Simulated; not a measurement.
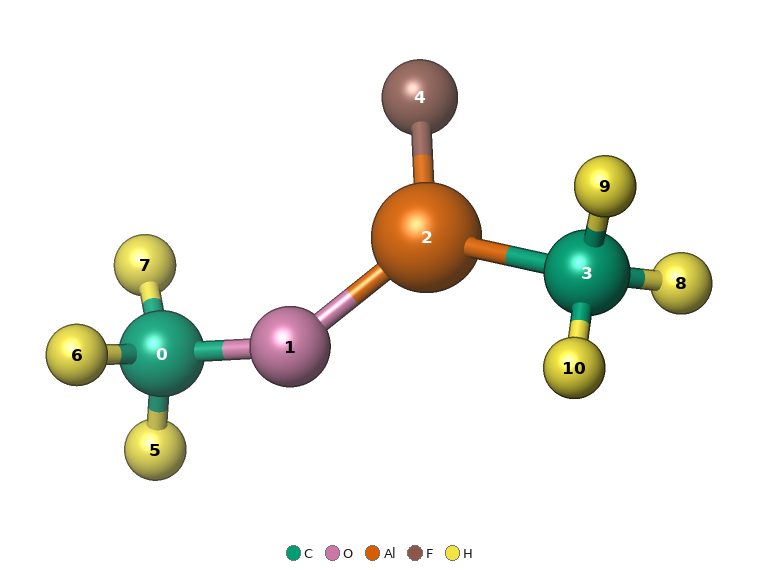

Starting geometry of the run. Atoms are numbered from 0, in the order of the input.

The calculation was set up as follows.

```yaml
crystal:
  periodic: [false, false, false]
  atoms:
    - {symbol: C, position_ang: [-1.898037, 1.184575, -0.261317]}
    - {symbol: O, position_ang: [-0.945301, 0.193934, -0.003919]}
    - {symbol: Al, position_ang: [0.726557, 0.070114, -0.063698]}
    - {symbol: C, position_ang: [1.633346, -1.568929, 0.399671]}
    - {symbol: F, position_ang: [1.585706, 1.402572, -0.534757]}
    - {symbol: H, position_ang: [-2.585332, 0.849055, -1.044794]}
    - {symbol: H, position_ang: [-2.487098, 1.381488, 0.640355]}
    - {symbol: H, position_ang: [-1.444463, 2.128079, -0.585872]}
    - {symbol: H, position_ang: [2.210456, -1.948218, -0.448244]}
    - {symbol: H, position_ang: [2.341786, -1.406422, 1.216559]}
    - {symbol: H, position_ang: [0.927778, -2.343147, 0.706416]}
basis:
  gaussian: {orbitals: def2-SVP}
magnetization: {spin_polarized: true, initial_magnetization: 0}
hamiltonian: {xc: {name: PBE}}
md: {timestep: 0.5 fs, n_steps: 20, ensemble: nve, temperature: 300, initial_velocities: maxwell_boltzmann, seed: 710}
```

It was started with:

```sh
dft run in.yaml --threads 4 --pin off --events-out ev --progress --plain --max-ram 10444MiB
```

Result (its end):

```
mean field -13516.86528409 eV, -496.7356371301 hartree, gradient 1.5e-5 eV, S^2 0.000000; 1 other end points of the search recorded, 0 dependent functions left out
the calculation of the forces begins
reference -13516.86532456 eV, -496.7356386172 hartree; 24, 24 occupied and 80, 80 virtual orbitals, 1148 factors
md step    20: t =    10.00 fs  T =   181.4 K  F+E_penalty+E_count = -13516.86528409 eV  E_kin = 0.211081 eV  conserved = -13516.65420341 eV  (31 SCF iters)
Total energy: -13516.86532456 eV, -496.7356386172 hartree
Atom 0 at    -1.883098     1.199883    -0.257462 Å, force    -1.234373     0.327585    -0.069886 eV/Å
Atom 1 at    -0.942864     0.212767    -0.038205 Å, force    -1.096723     0.034504     0.355432 eV/Å
Atom 2 at     0.692073     0.065864    -0.022443 Å, force     2.491103    -0.455623    -0.343187 eV/Å
Atom 3 at     1.692526    -1.569170     0.372046 Å, force    -1.103377     0.345458     0.703900 eV/Å
Atom 4 at     1.584507     1.381603    -0.551272 Å, force     0.095578     0.344349    -0.010624 eV/Å
Atom 5 at    -2.561848     0.831160    -1.051061 Å, force    -0.297900     0.179505    -0.170650 eV/Å
Atom 6 at    -2.523758     1.359428     0.647915 Å, force     0.140312    -0.038995    -0.088087 eV/Å
Atom 7 at    -1.537765     2.220228    -0.577656 Å, force     0.398270    -0.384049     0.097391 eV/Å
Atom 8 at     2.326837    -1.968976    -0.408206 Å, force     0.276425    -0.235745    -0.857811 eV/Å
Atom 9 at     2.355329    -1.438447     1.235148 Å, force     0.210443     0.194690     0.447963 eV/Å
Atom 10 at     0.928111    -2.312039     0.672666 Å, force     0.120243    -0.311680    -0.064441 eV/Å
Dipole moment:    -0.196716    -0.150131     0.138170 e Å
```

The run converged.

Time and hardware: the calculation behind this (11 atoms in its input) took 28 s of wall time on 4 threads of Arm Neoverse V2. The host was shared, and the program was a development build.
